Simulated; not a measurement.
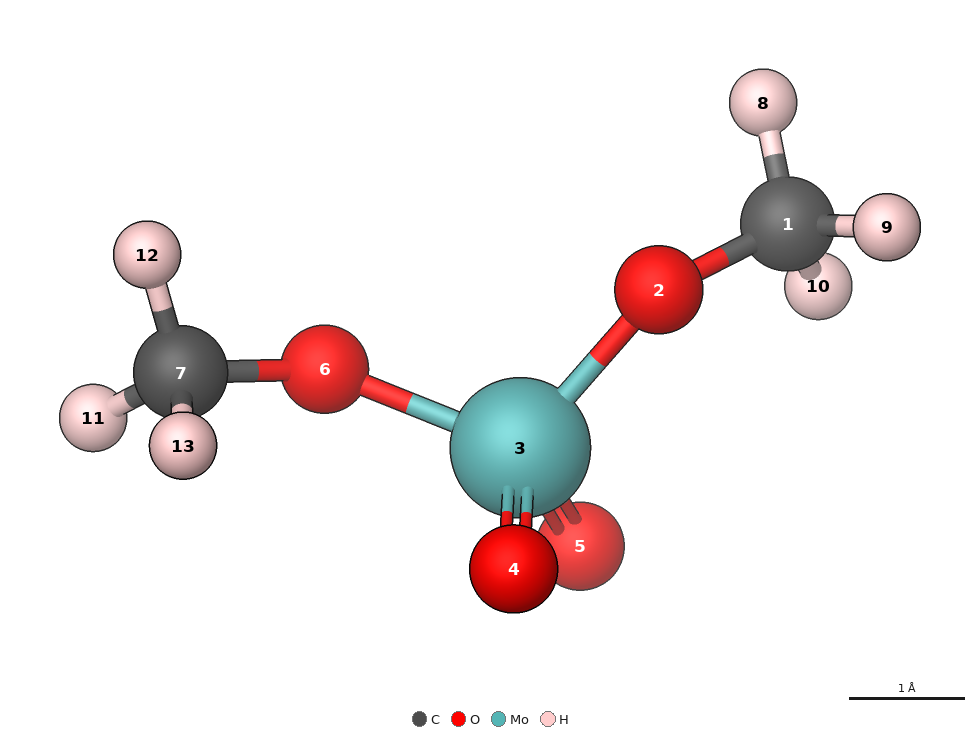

Orthographic view. Distant atoms are faded towards the background colour. The species is neutral and a spin singlet. The geometry was computed by an optimisation with PBE-D4/def2-SVP. No frequency run is at hand to confirm it as a minimum.

Write a Z-matrix (Å, degrees) in the order of the atom numbers, with these reference atoms: 2 to 1; 3 to 2, 1; 4 to 3, 2, 1; 5 to 3, 4, 2; 6 to 3, 4, 5; 7 to 6, 3, 4; 8 to 1, 2, 3; 9 to 1, 8, 2; 10 to 1, 9, 8; 11 to 7, 6, 3; 12 to 7, 11, 6; 13 to 7, 11, 12.

```
C  
O    1   1.413
Mo   2   1.870   1   137.3
O    3   1.705   2   109.7   1   126.7
O    3   1.705   4   109.2   2   119.2
O    3   1.871   4   108.9   5   119.7
C    6   1.413   3   137.3   4     7.4
H    1   1.111   2   109.6   3   117.2
H    1   1.111   8   108.4   2  -119.5
H    1   1.112   9   108.9   8   118.3
H    7   1.111   6   109.5   3  -123.8
H    7   1.112  11   108.4   6   119.5
H    7   1.112  11   108.9  12   118.3
```

Time and hardware: the run behind this (13 atoms in its input) needed 73 s of wall time on 2 threads of AMD EPYC 7R13. The command was `dft run in.yaml --threads 2 --pin off --events-out ev --progress --plain --max-ram 32768MiB --backend cpu`. The host was shared, so the time is rough. The program was a development build.
